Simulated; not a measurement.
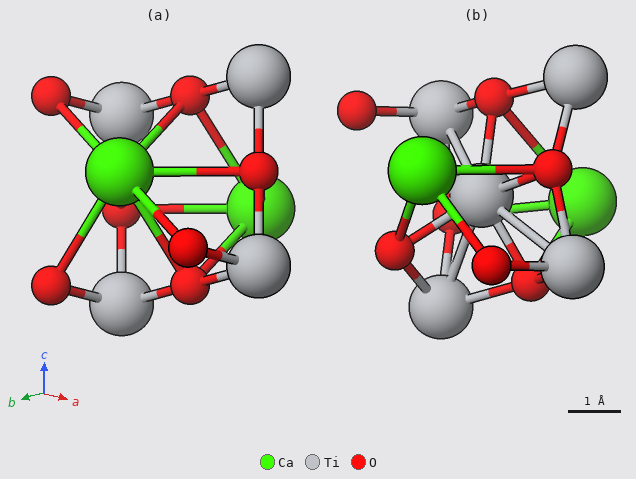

Left: perfect CaTiO$_{3}$. Right: the same region with one point defect, after relaxing the atoms in a supercell of 40 sites. A ball-and-stick model of the atoms within 3.3 Å of one point, seen from a free direction.

Computed with DFT, PBEsol, PAW, plane waves. Set-up: plane-wave cutoff 420 eV; k-point mesh 1 × 1 × 1; mesh shifted by (0.25, 0.25, 0.25); collinear spin. Fermi-Dirac smearing of 0.01 eV. The axes drawn are those of the host's conventional cell.

Q: Which defect is it?

A: An extra titanium atom is put between the host's atoms (an interstitial).

The charge state of the cell is 0.

Q: How does the lattice respond?

A: The Ti atom starts with 4 O at 1.92 Å, 2 Ca at 1.92 Å around its place and ends with 5 O at 1.94 to 2.12 Å. Of the host's atoms, a calcium atom moves furthest from its site, by 0.90 Å. The Ti atom itself moves 0.53 Å from where it was put. The cell's net moment is 2.00 μB.

Limits of the set-up: the periodic images lie only 7.7 Å apart, so the values are limited by the cell's size.

The PBEsol relaxation behind this (41 atoms in its input) took 3.2 min (wall time) on 7 threads of Arm Neoverse V2. Launch command: `dft run in.yaml --threads 7 --pin off --max-ram 13300MiB --runs-dir r --events-out ev --progress --plain`. The machine was shared with other jobs. The program was a development build.
